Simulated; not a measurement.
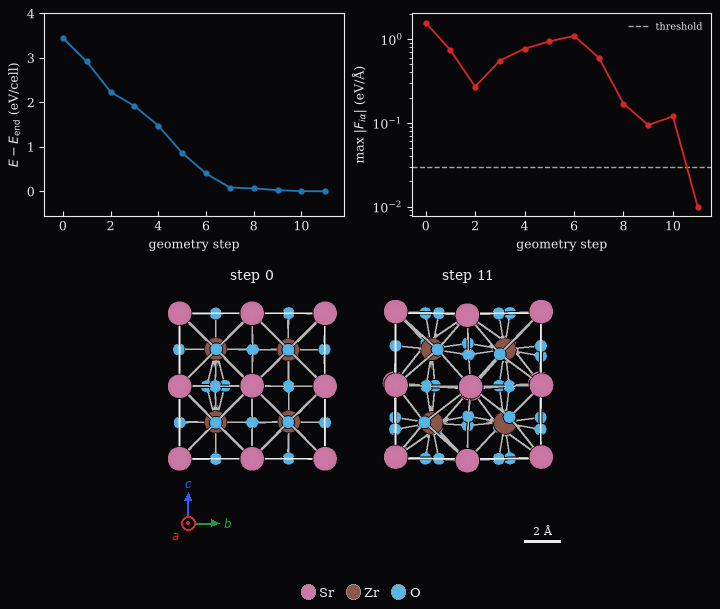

First and last geometry of a relaxation of a defect cell of composition Sr₈Zr₈O₂₅, with the history of the run. A ball-and-stick model of the cell of the calculation, seen along the a axis.

The atoms of the start lie slightly off their symmetric places, so part of the fall in energy undoes that.

Level of theory: DFT, PBEsol, PAW, plane waves. Set-up: plane-wave cutoff 420 eV; k-point mesh 1 × 1 × 1; mesh shifted by (0.25, 0.25, 0.25); no spin polarisation; atoms relaxed in a fixed cell; force threshold 0.03 eV/Å; at most 80 steps.

What do the curves and the structures tell?

It converged. After 11 geometry steps the energy has fallen by 3.449 eV per cell of the calculation. The largest force component goes from 1.6 to 0.01 eV/Å. An O atom moves most: 0.70 Å roughly along +b. By element the largest moves are O 0.70 Å, Sr 0.30 Å, Zr 0.08 Å. The lattice vectors keep their values. Near-neighbour distances that change, for instance: O–Sr 2.899 → 3.641 Å, O–Sr 2.883 → 3.514 Å, O–Sr 3.009 → 3.572 Å, O–Sr 2.932 → 3.471 Å. Among the angles between lasting bonds that change: Sr–O–O 178.9° → 123.9°, Sr–O–O 179.2° → 124.9°, Sr–O–O 76.2° → 126.4°. The run took 6.5 s on 1 × NVIDIA GB200 with 8 threads of Arm Neoverse-V2, peak memory 1.7 GiB.

Limits of the set-up: the periodic images lie only 8.3 Å apart, so the values are limited by the cell's size.
